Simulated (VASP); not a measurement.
# Geometry relaxation of Ba2Tl5V3O12 (part 1 of 8)

The run: geometry relaxation of Ba2Tl5V3O12 (R-3m, 22 atoms in the cell). Method and program: Kohn-Sham DFT of a periodic cell, PBE with D3, VASP PAW PBE potentials, recommended (VASP 6.6.1).

The structure was built on a prototype by a generator; it need not be a known phase. The run did not end well. It belongs to a series of runs on one base structure; here: dispersion = D3.

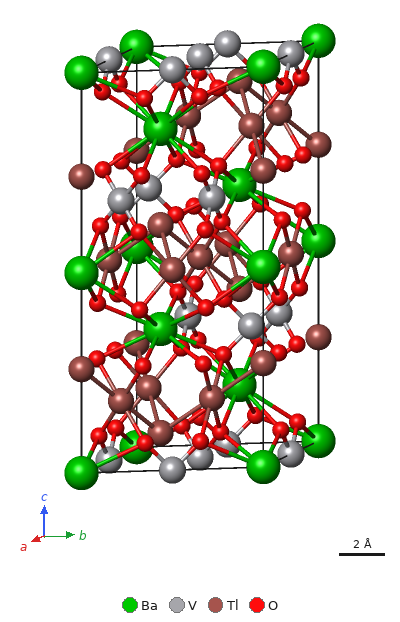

**Figure 1.** The input geometry (ball-and-stick view of the cell 3 times as large as that of the calculation, set on its symmetry axes, seen slightly off an axis).

### INCAR
```
SYSTEM = Ba2Tl5V3O12
  ALGO = Normal
  EDIFF = 1E-7
  EDIFFG = -0.02
  ENCUT = 600
  GGA = PE
  IBRION = 2
  ISIF = 3
  ISMEAR = -1
  ISPIN = 2
  IVDW = 11
  KPAR = 4
  LASPH = .True.
  LCHARG = .False.
  LMAXMIX = 4
  LORBIT = 11
  LREAL = .False.
  LWAVE = .False.
  MAGMOM = 0 0 2 2 2 0 0 0 0 0 0 0 0 0 0 0 0 0 0 0 0 0
  NELM = 150
  NSW = 40
  PREC = Accurate
  SIGMA = 0.05
```

### KPOINTS
```
k-points
0
Gamma
  4 4 4
  0 0 0
```

### POSCAR
```
Ba2Tl5V3O12
1.0
    4.2369800000      2.4462200000      6.1284000000
   -4.2369800000      2.4462200000      6.1284000000
    0.0000000000     -4.8924400000      6.1284000000
Ba V Tl O
2 3 5 12
Direct
    0.5000000000      0.5000000000      0.5000000000
    0.0000000000      0.0000000000      0.0000000000
    0.5000000000      0.5000000000      0.0000000000
    0.0000000000      0.5000000000      0.5000000000
    0.5000000000      0.0000000000      0.5000000000
    0.0000000000      0.0000000000      0.5000000000
    0.5000000000      0.0000000000      0.0000000000
    0.0000000000      0.5000000000      0.0000000000
    0.7404500000      0.7404500000      0.7404500000
    0.2595500000      0.2595500000      0.2595500000
    0.7165200000      0.0808900000      0.4124200000
    0.4124200000      0.7165200000      0.0808900000
    0.0808900000      0.4124200000      0.7165200000
    0.5875700000      0.9191100000      0.2834800000
    0.9191100000      0.2834800000      0.5875700000
    0.2834800000      0.5875700000      0.9191100000
    0.2834800000      0.9191100000      0.5875700000
    0.5875700000      0.2834800000      0.9191100000
    0.9191100000      0.5875700000      0.2834800000
    0.4124200000      0.0808900000      0.7165200000
    0.0808900000      0.7165200000      0.4124200000
    0.7165200000      0.4124200000      0.0808900000
```

Run on 4 threads of Intel Xeon (Granite Rapids), 160 GiB of memory available, shared host.

Launch command:
```bash
cat potpaw_PBE.64/Ba_sv/POTCAR potpaw_PBE.64/V_sv/POTCAR potpaw_PBE.64/Tl_d/POTCAR potpaw_PBE.64/O/POTCAR > POTCAR
mpirun -np 4 vasp_std > vasp.out
```

### OSZICAR
```
N       E                     dE             d eps       ncg     rms          rms(c)
DAV:   1     0.202266351626E+04    0.20227E+04   -0.11544E+05  6344   0.179E+03
DAV:   2     0.405412790151E+02   -0.19821E+04   -0.18906E+04  6664   0.452E+02
DAV:   3    -0.167871879043E+03   -0.20841E+03   -0.20333E+03  7600   0.139E+02
DAV:   4    -0.175224503347E+03   -0.73526E+01   -0.73138E+01  7336   0.245E+01
DAV:   5    -0.175466049814E+03   -0.24155E+00   -0.24138E+00  9584   0.397E+00    0.741E+01
DAV:   6    -0.185526483307E+03   -0.10060E+02   -0.51803E+02  8456   0.760E+01    0.886E+01
DAV:   7    -0.138797627366E+03    0.46729E+02   -0.44339E+02  7832   0.992E+01    0.339E+01
DAV:   8    -0.135223337898E+03    0.35743E+01   -0.55360E+01  7304   0.187E+01    0.245E+01
DAV:   9    -0.130029704689E+03    0.51936E+01   -0.22959E+01  7760   0.164E+01    0.122E+01
DAV:  10    -0.129646416878E+03    0.38329E+00   -0.24041E+00  7512   0.535E+00    0.521E+00
DAV:  11    -0.129595799198E+03    0.50618E-01   -0.17120E+00  6864   0.540E+00    0.538E+00
DAV:  12    -0.129517980862E+03    0.77818E-01   -0.22109E-01  6856   0.215E+00    0.276E+00
DAV:  13    -0.129545645214E+03   -0.27664E-01   -0.11848E-01  7088   0.108E+00    0.227E+00
DAV:  14    -0.129548876073E+03   -0.32309E-02   -0.52583E-02  7280   0.708E-01    0.110E+00
DAV:  15    -0.129551945618E+03   -0.30695E-02   -0.18720E-02  6936   0.459E-01    0.568E-01
DAV:  16    -0.129551814032E+03    0.13159E-03   -0.31968E-03  7016   0.186E-01    0.376E-01
DAV:  17    -0.129551200652E+03    0.61338E-03   -0.15474E-03  7896   0.173E-01    0.929E-02
DAV:  18    -0.129551239069E+03   -0.38417E-04   -0.45095E-04  7304   0.803E-02    0.129E-01
DAV:  19    -0.129551230282E+03    0.87863E-05   -0.14088E-04  7152   0.489E-02    0.421E-02
DAV:  20    -0.129551227953E+03    0.23293E-05   -0.14233E-05  7648   0.133E-02    0.203E-02
DAV:  21    -0.129551228735E+03   -0.78220E-06   -0.49790E-06  7360   0.727E-03    0.584E-03
DAV:  22    -0.129551228529E+03    0.20626E-06   -0.17996E-06  6144   0.408E-03    0.425E-03
DAV:  23    -0.129551228615E+03   -0.85663E-07   -0.28310E-07  5136   0.212E-03
   1 F= -.13348213E+03 E0= -.13345840E+03  d E =-.133482E+03  mag=    -1.0983
       N       E                     dE             d eps       ncg     rms          rms(c)
DAV:   1    -0.130016817082E+03   -0.46559E+00   -0.10294E+01  6664   0.138E+01    0.612E+00
DAV:   2    -0.129955496849E+03    0.61320E-01   -0.29089E+00  7280   0.782E+00    0.674E+00
DAV:   3    -0.129613989564E+03    0.34151E+00   -0.19388E+00  7936   0.639E+00    0.306E+00
DAV:   4    -0.129526272554E+03    0.87717E-01   -0.21756E-01  7056   0.219E+00    0.859E-01
DAV:   5    -0.129526152581E+03    0.11997E-03   -0.22796E-02  7480   0.491E-01    0.603E-01
DAV:   6    -0.129525827112E+03    0.32547E-03   -0.30363E-03  7512   0.189E-01    0.290E-01
DAV:   7    -0.129525883848E+03   -0.56736E-04   -0.65623E-04  7776   0.821E-02    0.102E-01
DAV:   8    -0.129525898233E+03   -0.14385E-04   -0.17471E-04  7856   0.426E-02    0.426E-02
DAV:   9    -0.129525904203E+03   -0.59701E-05   -0.36973E-05  7088   0.214E-02    0.183E-02
DAV:  10    -0.129525906280E+03   -0.20765E-05   -0.13645E-05  7696   0.116E-02    0.409E-03
DAV:  11    -0.129525906212E+03    0.68048E-07   -0.10807E-06  6376   0.416E-03    0.197E-03
DAV:  12    -0.129525906451E+03   -0.23970E-06   -0.22636E-07  4624   0.174E-03    0.997E-04
DAV:  13    -0.129525906417E+03    0.34794E-07   -0.38219E-08  3952   0.662E-04
   2 F= -.13350203E+03 E0= -.13347984E+03  d E =-.198948E-01  mag=    -1.1044
       N       E                     dE             d eps       ncg     rms          rms(c)
DAV:   1    -0.129524930286E+03    0.97617E-03   -0.31352E-02  6688   0.766E-01    0.343E-01
DAV:   2    -0.129524843996E+03    0.86290E-04   -0.88943E-03  7376   0.453E-01    0.371E-01
DAV:   3    -0.129523637988E+03    0.12060E-02   -0.49599E-03  7848   0.336E-01    0.152E-01
DAV:   4    -0.129523431864E+03    0.20612E-03   -0.59267E-04  7272   0.115E-01    0.451E-02
DAV:   5    -0.129523430151E+03    0.17139E-05   -0.45631E-05  7008   0.222E-02    0.303E-02
DAV:   6    -0.129523433275E+03   -0.31247E-05   -0.17157E-05  7136   0.121E-02    0.119E-02
DAV:   7    -0.129523433910E+03   -0.63519E-06   -0.32186E-06  6512   0.561E-03    0.289E-03
DAV:   8    -0.129523434013E+03   -0.10286E-06   -0.93746E-07  6496   0.247E-03    0.173E-03
DAV:   9    -0.129523434227E+03   -0.21367E-06   -0.25316E-07  4784   0.148E-03    0.690E-04
DAV:  10    -0.129523434274E+03   -0.46679E-07   -0.21729E-08  3704   0.577E-04
   3 F= -.13350208E+03 E0= -.13347996E+03  d E =-.199441E-01  mag=    -1.1046
       N       E                     dE             d eps       ncg     rms          rms(c)
DAV:   1    -0.129592330313E+03   -0.68896E-01   -0.86115E+00  6240   0.101E+01    0.225E+00
DAV:   2    -0.129621344488E+03   -0.29014E-01   -0.80224E-01  7184   0.417E+00    0.398E+00
DAV:   3    -0.129523152669E+03    0.98192E-01   -0.28098E-01  7832   0.256E+00    0.979E-01
DAV:   4    -0.129518742563E+03    0.44101E-02   -0.24848E-02  6840   0.735E-01    0.902E-01
DAV:   5    -0.129516964774E+03    0.17778E-02   -0.67487E-03  7256   0.358E-01    0.263E-01
DAV:   6    -0.129516813347E+03    0.15143E-03   -0.21669E-03  7008   0.141E-01    0.657E-02
DAV:   7    -0.129516792381E+03    0.20966E-04   -0.17891E-04  6760   0.443E-02    0.310E-02
DAV:   8    -0.129516791787E+03    0.59384E-06   -0.40934E-05  7128   0.182E-02    0.178E-02
DAV:   9    -0.129516793615E+03   -0.18282E-05   -0.40953E-06  6928   0.652E-03    0.603E-03
DAV:  10    -0.129516792847E+03    0.76824E-06   -0.79591E-07  6640   0.315E-03    0.182E-03
DAV:  11    -0.129516792797E+03    0.49706E-07   -0.94651E-08  3960   0.122E-03
   4 F= -.13351348E+03 E0= -.13349267E+03  d E =-.114076E-01  mag=    -1.1197
       N       E                     dE             d eps       ncg     rms          rms(c)
DAV:   1    -0.129516328820E+03    0.46403E-03   -0.75891E-03  6400   0.301E-01    0.672E-02
DAV:   2    -0.129516358226E+03   -0.29407E-04   -0.71300E-04  7232   0.127E-01    0.118E-01
DAV:   3    -0.129516265254E+03    0.92972E-04   -0.23247E-04  7880   0.745E-02    0.286E-02
DAV:   4    -0.129516262023E+03    0.32315E-05   -0.20707E-05  6968   0.208E-02    0.266E-02
DAV:   5    -0.129516261390E+03    0.63312E-06   -0.59039E-06  7312   0.109E-02    0.695E-03
DAV:   6    -0.129516261832E+03   -0.44182E-06   -0.16762E-06  6680   0.392E-03    0.203E-03
DAV:   7    -0.129516261897E+03   -0.65185E-07   -0.13181E-07  3968   0.127E-03
   5 F= -.13351349E+03 E0= -.13349271E+03  d E =-.114147E-01  mag=    -1.1200
       N       E                     dE             d eps       ncg     rms          rms(c)
DAV:   1    -0.129517192404E+03   -0.93057E-03   -0.46458E-01  6352   0.201E+00    0.169E-01
DAV:   2    -0.129518126359E+03   -0.93396E-03   -0.10479E-02  6784   0.318E-01    0.140E-01
DAV:   3    -0.129518032687E+03    0.93673E-04   -0.66907E-04  7984   0.120E-01    0.120E-01
DAV:   4    -0.129517960674E+03    0.72013E-04   -0.13066E-04  7832   0.524E-02    0.557E-02
DAV:   5    -0.129517947630E+03    0.13045E-04   -0.75042E-05  7160   0.291E-02    0.172E-02
DAV:   6    -0.129517948111E+03   -0.48184E-06   -0.13829E-05  6800   0.104E-02    0.759E-03
DAV:   7    -0.129517947046E+03    0.10657E-05   -0.14197E-06  6472   0.416E-03    0.323E-03
DAV:   8    -0.129517946846E+03    0.19949E-06   -0.40643E-07  5832   0.201E-03    0.106E-03
DAV:   9    -0.129517946782E+03    0.64261E-07   -0.87321E-08  3808   0.864E-04
   6 F= -.13351509E+03 E0= -.13349412E+03  d E =-.160336E-02  mag=    -1.1186
       N       E                     dE             d eps       ncg     rms          rms(c)
DAV:   1    -0.129516483415E+03    0.14634E-02   -0.17650E+00  6384   0.391E+00    0.330E-01
DAV:   2    -0.129520037070E+03   -0.35537E-02   -0.39702E-02  6760   0.620E-01    0.277E-01
DAV:   3    -0.129519661027E+03    0.37604E-03   -0.25768E-03  7960   0.234E-01    0.234E-01
DAV:   4    -0.129519389007E+03    0.27202E-03   -0.50297E-04  7816   0.102E-01    0.108E-01
DAV:   5    -0.129519341859E+03    0.47149E-04   -0.27625E-04  7152   0.557E-02    0.349E-02
DAV:   6    -0.129519344408E+03   -0.25499E-05   -0.50503E-05  6824   0.200E-02    0.147E-02
DAV:   7    -0.129519341757E+03    0.26512E-05   -0.50404E-06  7160   0.778E-03    0.648E-03
DAV:   8    -0.129519341224E+03    0.53339E-06   -0.14120E-06  6168   0.376E-03    0.202E-03
DAV:   9    -0.129519341090E+03    0.13415E-06   -0.36917E-07  5560   0.171E-03    0.560E-04
DAV:  10    -0.129519341039E+03    0.51008E-07   -0.20505E-08  3744   0.526E-04
   7 F= -.13351634E+03 E0= -.13349498E+03  d E =-.284715E-02  mag=    -1.1155
       N       E                     dE             d eps       ncg     rms          rms(c)
DAV:   1    -0.129522776845E+03   -0.34358E-02   -0.84818E-01  6656   0.339E+00    0.110E+00
DAV:   2    -0.129520788338E+03    0.19885E-02   -0.68112E-02  7160   0.123E+00    0.859E-01
DAV:   3    -0.129514943717E+03    0.58446E-02   -0.40981E-02  7816   0.963E-01    0.630E-01
DAV:   4    -0.129512019156E+03    0.29246E-02   -0.65537E-03  7488   0.400E-01    0.122E-01
DAV:   5    -0.129511983464E+03    0.35692E-04   -0.48999E-04  7000   0.732E-02    0.705E-02
DAV:   6    -0.129511990393E+03   -0.69287E-05   -0.10440E-04  7168   0.316E-02    0.298E-02
DAV:   7    -0.129511990575E+03   -0.18251E-06   -0.18330E-05  7752   0.144E-02    0.724E-03
DAV:   8    -0.129511990617E+03   -0.41986E-07   -0.65603E-06  6792   0.704E-03    0.424E-03
DAV:   9    -0.129511991363E+03   -0.74595E-06   -0.10806E-06  6720   0.328E-03    0.185E-03
   8 F= -.13351671E+03 E0= -.13349503E+03  d E =-.433694E-01  mag=    -1.1091
```

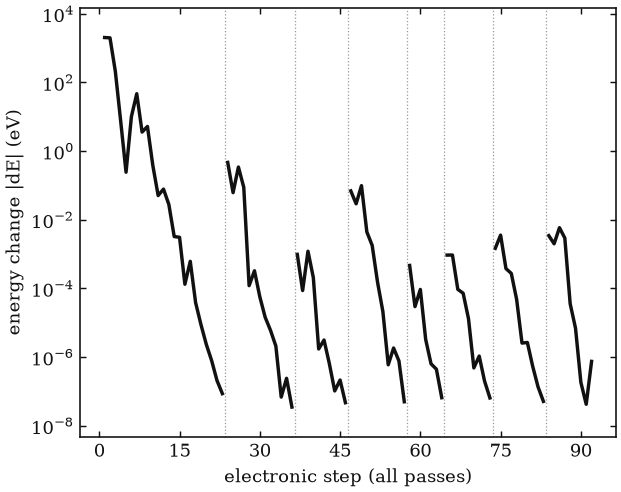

**Figure 2.** Convergence of the self-consistent field: energy change |dE| against the electronic step. Each stretch between dotted lines is the SCF of one geometry step of a relaxation. The 8 ionic steps take 7 to 23 electronic steps each. The density is held fixed in the first few steps, and dE rises again when its update begins.

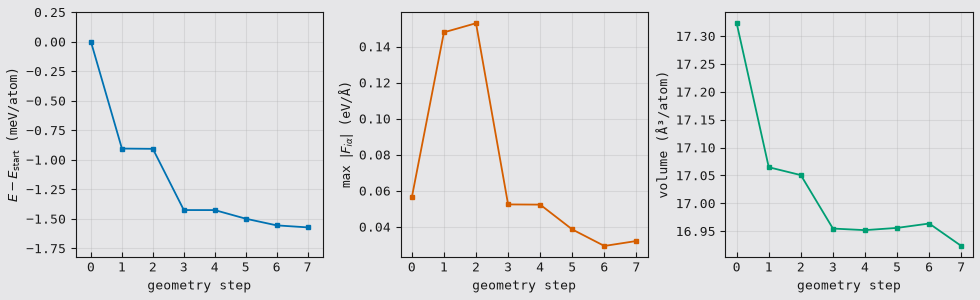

**Figure 3.** Progress of the relaxation, step by step (steps are counted from 0).

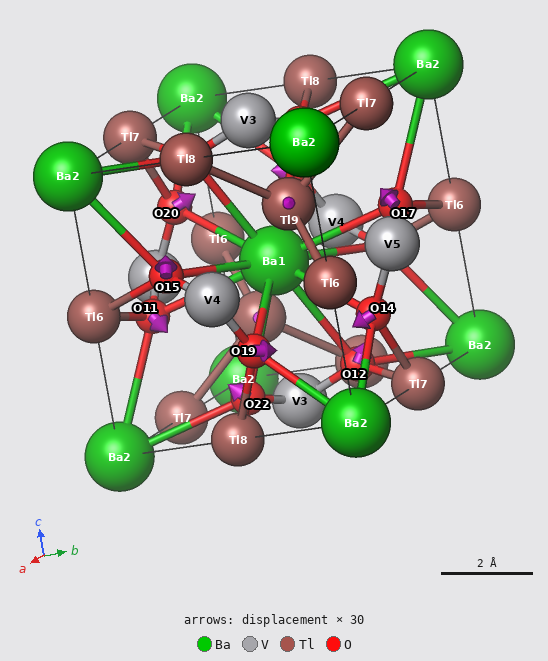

**Figure 4.** The starting structure with the displacements (without the part carried along by the change of the cell) as pink arrows, magnified 30 times (ball-and-stick view of the cell of the calculation, seen slightly off an axis). The run was cut off at its time limit before the relaxation converged, so the last structure is only a point on the way. The energy falls by 1.6 meV per atom in 7 geometry steps. Largest force component: 0.056 eV/Å at the start, 0.032 eV/Å at the end. The largest moves relative to the cell, 0.019 Å, are those of 12 atoms (O11, O12, O13, O14 and others). Largest moves by element: O 0.019 Å, Tl 0.006 Å. V and Ba stay in place. Cell: a = b = c 7.842 → 7.789 Å (−0.7 %), α 65.4° → 65.2°, β 65.4° → 65.2°, γ 65.4° → 65.2°. Volume −2.3 %. Distances before and after: Ba2–O11 3.218 → 3.182 Å, Ba1–O11 3.228 → 3.195 Å, Tl6–Tl10 2.983 → 2.957 Å, Tl6–O11 2.356 → 2.339 Å. The space group stays R-3m (No. 166). (Atoms are counted from 1 in the order of the input.)

### Parts of OUTCAR
```
SYSTEM = Ba2Tl5V3O12
   EDIFF = 1E-7
   EDIFFG = -0.02
   ENCUT = 600
   GGA = PE
   IBRION = 2
   ISIF = 3
   ISMEAR = -1
   ISPIN = 2
   IVDW = 11
   LASPH = .True.
   LORBIT = 11
   LREAL = .False.
   NELM = 150
   NSW = 40
   PREC = Accurate
 IVDW          = 11
 VDW_S6        =  1.00000000  s6, scaling of the dipole-dipole dispersion
 VDW_S8        =  0.72200000  s8, scaling of the dipole-quadrupole dispersion
 VDW_RADIUS    = 50.20216178  two-body interaction cutoff (in Angstroms)
 VDW_CNRADIUS  = 21.16708996  CN, coordination number cutoff (in Angstroms)

 ion  position               nearest neighbor table
   1  0.500  0.500  0.500-  16 3.23  18 3.23  14 3.23  19 3.23  15 3.23  17 3.23  12 3.23  22 3.23
                            20 3.23  13 3.23  21 3.23  11 3.23   7 4.24   8 4.24   7 4.24   8 4.24
   2  0.000  0.000  0.000-  13 3.22  20 3.22  11 3.22  21 3.22  12 3.22  22 3.22  19 3.22  14 3.22
                            15 3.22  17 3.22  16 3.22  18 3.22   6 3.92   6 3.92   8 3.92   7 3.92
   3  0.500  0.500  0.000-  12 1.82  22 1.82  18 1.82  16 1.82   9 2.80  10 2.80
   4  0.000  0.500  0.500-  21 1.82  13 1.82  15 1.82  19 1.82   9 2.80  10 2.80
   5  0.500  0.000  0.500-  11 1.82  20 1.82  17 1.82  14 1.82   9 2.80  10 2.80
   6  0.000  0.000  0.500-  15 2.36  17 2.36  11 2.36  21 2.36   9 2.98  10 2.98   2 3.92   2 3.92
                             1 4.24   1 4.24
   7  0.500  0.000  0.000-  14 2.36  18 2.36  20 2.36  12 2.36   9 2.98  10 2.98   2 3.92   2 3.92
                             1 4.24   1 4.24
   8  0.000  0.500  0.000-  19 2.36  16 2.36  13 2.36  22 2.36   9 2.98  10 2.98   2 3.92   2 3.92
                             1 4.24   1 4.24
   9  0.740  0.740  0.740-   3 2.80   4 2.80   5 2.80  12 2.84  22 2.84  21 2.84  11 2.84  13 2.84
                            20 2.84   6 2.98   7 2.98   8 2.98   1 4.42
  10  0.260  0.260  0.260-   3 2.80   4 2.80   5 2.80  16 2.84  18 2.84  17 2.84  15 2.84  14 2.84
                            19 2.84   6 2.98   7 2.98   8 2.98   1 4.42
  11  0.717  0.081  0.412-   5 1.82   6 2.36   9 2.84   2 3.22   1 3.23
  12  0.412  0.717  0.081-   3 1.82   7 2.36   9 2.84   2 3.22   1 3.23
  13  0.081  0.412  0.717-   4 1.82   8 2.36   9 2.84   2 3.22   1 3.23
  14  0.588  0.919  0.283-   5 1.82   7 2.36  10 2.84   2 3.22   1 3.23
  15  0.919  0.283  0.588-   4 1.82   6 2.36  10 2.84   2 3.22   1 3.23
  16  0.283  0.588  0.919-   3 1.82   8 2.36  10 2.84   2 3.22   1 3.23
  17  0.283  0.919  0.588-   5 1.82   6 2.36  10 2.84   2 3.22   1 3.23
  18  0.588  0.283  0.919-   3 1.82   7 2.36  10 2.84   2 3.22   1 3.23
  19  0.919  0.588  0.283-   4 1.82   8 2.36  10 2.84   2 3.22   1 3.23
  20  0.412  0.081  0.717-   5 1.82   7 2.36   9 2.84   2 3.22   1 3.23
  21  0.081  0.717  0.412-   4 1.82   6 2.36   9 2.84   2 3.22   1 3.23
  22  0.717  0.412  0.081-   3 1.82   8 2.36   9 2.84   2 3.22   1 3.23

  LATTYP: Found a trigonal (rhomboedric) cell.
 ALAT       =     7.8417650034
 COS(alpha) =     0.4161313237

  Lattice vectors:

 A1 = (   4.2369800000,   2.4462200000,   6.1284000000)
 A2 = (  -4.2369800000,   2.4462200000,   6.1284000000)
 A3 = (   0.0000000000,  -4.8924400000,   6.1284000000)

Analysis of symmetry for initial positions (statically):
=====================================================================
 Subroutine PRICEL returns:
 Original cell was already a primitive cell.

 Routine SETGRP: Setting up the symmetry group for a
 trigonal (rhombohedral) supercell.

 Subroutine GETGRP returns: Found  6 space group operations
 (whereof  6 operations were pure point group operations)
 out of a pool of 12 trial point group operations.

The static configuration has the point symmetry C_3v.

Analysis of symmetry for dynamics (positions and initial velocities):
=====================================================================
 Subroutine PRICEL returns:
 Original cell was already a primitive cell.

 Routine SETGRP: Setting up the symmetry group for a
 trigonal (rhombohedral) supercell.

 Subroutine GETGRP returns: Found  6 space group operations
 (whereof  6 operations were pure point group operations)
 out of a pool of 12 trial point group operations.

The dynamic configuration has the point symmetry C_3v.

Analysis of structural, dynamic, and magnetic symmetry:
=====================================================================
 Subroutine PRICEL returns:
 Original cell was already a primitive cell.

 Routine SETGRP: Setting up the symmetry group for a
 trigonal (rhombohedral) supercell.

 Subroutine GETGRP returns: Found  6 space group operations
 (whereof  6 operations were pure point group operations)
 out of a pool of 12 trial point group operations.

The overall configuration has the point symmetry C_3v.

 Subroutine INISYM returns: Found  6 space group operations
 (whereof  6 operations are pure point group operations),
 and found     1 'primitive' translations

----------------------------------------------------------------------------------------
```

The PBE+D3 cell relaxation behind this (22 atoms in its input) was stopped at its time limit after 56 min of wall time on 4 MPI ranks of Intel Xeon 6975P-C (Granite Rapids). The machine was shared with other jobs, which can slow a run.
